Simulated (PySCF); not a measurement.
# Excited-state calculation, with input and output: C₃H₁₀O₃Si

C₃H₁₀O₃Si, SMILES COC(OC)O[SiH3], computed with TDA B97-2/6-31G, vertical, gas phase, core orbitals frozen in the response (PySCF 2.14.0).

Some settings of this run were made unusual or wrong on purpose. The geometry comes from this level: GFN2-xTB.

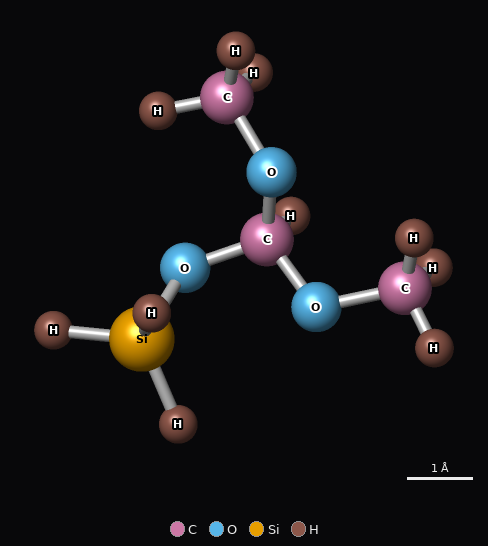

**Figure 1.** The structure (ball-and-stick view, seen on its broad side). Bond lengths as drawn: C–H 1.09 to 1.12 Å, C–O 1.36 to 1.41 Å, H–Si 1.46 Å and O–Si 1.65 Å.

## Input
```
{"job": {"kind": "uv", "xc": "B97-2", "basis": "6-31G", "nstates": 12, "ntriplets": 2, "tda": true, "scf": {"guess": "random", "max_cycle": 83}}, "charge": 0, "multiplicity": 1}
C     -0.741088    -2.255017     0.205695
O     -0.826435    -0.928652    -0.277833
C      0.313099    -0.170239    -0.110511
O      0.587871    -0.073437     1.253897
C      1.779915     0.623370     1.543639
O      0.110705     1.044261    -0.677110
Si    -1.359983     1.779897    -0.627642
H     -0.576535    -2.266738     1.284946
H     -1.695675    -2.716721    -0.034557
H      0.071721    -2.794316    -0.293110
H      1.186734    -0.644721    -0.621876
H      1.733138     1.650484     1.172624
H      2.640199     0.115403     1.091631
H      1.872445     0.619784     2.627120
H     -1.888294     1.818911     0.734314
H     -0.915665     3.086971    -1.100752
H     -2.299150     1.122789    -1.530925
```

The first line tells a small driver script what to run in PySCF; the rest is the geometry in Å.

Run on 1 CPU thread, shared host.

Launch command:
```bash
OMP_NUM_THREADS=1 python <driver script> task.json out
```

## Output
```
final grid: 132896 points
cycle   1  E = -635.0229264592  dE =  1.094e+00  |g| = 9.328e-01  |ddm| = 3.725e+00
cycle   2  E = -634.8314845794  dE =  1.914e-01  |g| = 1.378e+00  |ddm| = 2.124e+00
cycle   3  E = -635.1959877313  dE = -3.645e-01  |g| = 5.758e-02  |ddm| = 1.314e+00
cycle   4  E = -635.1964345935  dE = -4.469e-04  |g| = 4.195e-02  |ddm| = 1.060e-01
cycle   5  E = -635.1968093705  dE = -3.748e-04  |g| = 9.541e-03  |ddm| = 4.444e-02
cycle   6  E = -635.1968272982  dE = -1.793e-05  |g| = 1.821e-03  |ddm| = 9.587e-03
cycle   7  E = -635.1968280388  dE = -7.406e-07  |g| = 2.950e-04  |ddm| = 2.132e-03
cycle   8  E = -635.1968280687  dE = -2.994e-08  |g| = 6.944e-05  |ddm| = 5.492e-04
cycle   9  E = -635.1968280696  dE = -8.340e-10  |g| = 3.785e-05  |ddm| = 1.017e-04
cycle  10  E = -635.1968280698  dE = -2.701e-10  |g| = 7.152e-06  |ddm| = 3.697e-05
converged SCF energy = -635.1968280698

Static polarisability (au): isotropic 60.760, principal 52.728 63.822 65.731

Singlet excitations
state   eV       nm        f      main configurations
  1   7.6056    163.0   0.00425   H-1->L 0.77, H-2->L 0.20
  2   7.7042    160.9   0.04712   H->L 0.96
  3   7.9037    156.9   0.00355   H-2->L 0.77, H-1->L 0.19
  4   8.5026    145.8   0.04456   H-3->L 0.94
  5   9.1870    135.0   0.03536   H->L+1 0.77, H-1->L+1 0.13
  6   9.3015    133.3   0.03180   H-1->L+1 0.65, H->L+1 0.12
  7   9.3811    132.2   0.01498   H-4->L 0.70, H-5->L 0.17
  8   9.4888    130.7   0.02560   H->L+2 0.75, H-1->L+2 0.10
  9   9.5599    129.7   0.02855   H-5->L 0.64, H-4->L 0.15, H->L+3 0.10
 10   9.6103    129.0   0.00186   H-1->L+2 0.47, H->L+2 0.18, H-1->L+3 0.14
 11   9.6491    128.5   0.02488   H->L+3 0.55, H-1->L+2 0.19, H-5->L 0.10
 12   9.7313    127.4   0.04763   H-1->L+3 0.55, H-2->L+1 0.16

Triplet excitations (Tamm-Dancoff, eV): 7.3817 7.5795
```

## Outcome

```tsv
quantity	value
outcome	converged
total energy	−635.196828 hartree
HOMO	−7.51 eV
LUMO	1.03 eV
dipole moment	1.51 D
mean polarisability	60.76 a.u.
lowest singlet excitation	7.61 eV
wall time	32 s
peak memory	0.91 GiB
```

## Diagnosis

Some settings of this run were drawn to be unusual or wrong. It converged; results that depend on the unusual settings are not reference values.
